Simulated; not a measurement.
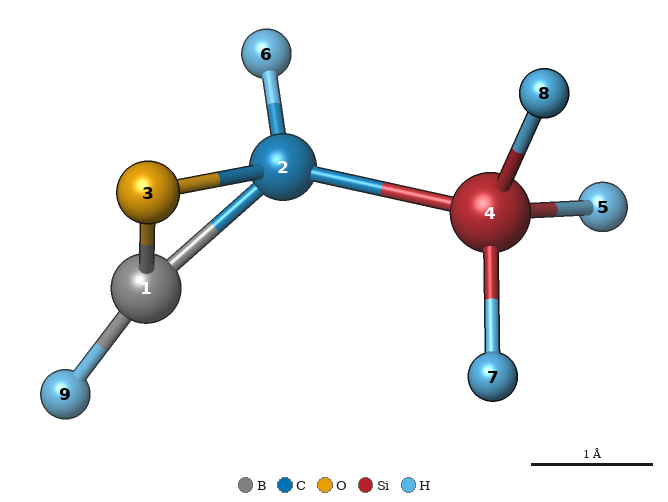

Orthographic view with a scale bar. Computed geometry: PBE0-D4/def2-TZVP optimisation. No frequency run is at hand to confirm it as a minimum.

Reconstruct the coordinates (Å) as seen: x to the right, y up, z towards the viewer, origin at the mean of the atomic positions.

```xyz
9
CH5BOSi
B   -1.59  -0.56  -0.37
C   -0.45   0.44  -0.32
O   -1.57   0.23   0.69
Si   1.27   0.07   0.30
H    2.20   0.11  -0.86
H   -0.59   1.38  -0.86
H    1.29  -1.29   0.90
H    1.71   1.05   1.32
H   -2.26  -1.44  -0.79
```

Cost: the PBE0-D4/def2-TZVP run behind this (9 atoms in its input) took 24 s (wall time) on 2 threads of AMD EPYC 7R43. The host was shared, and the program was a development build.
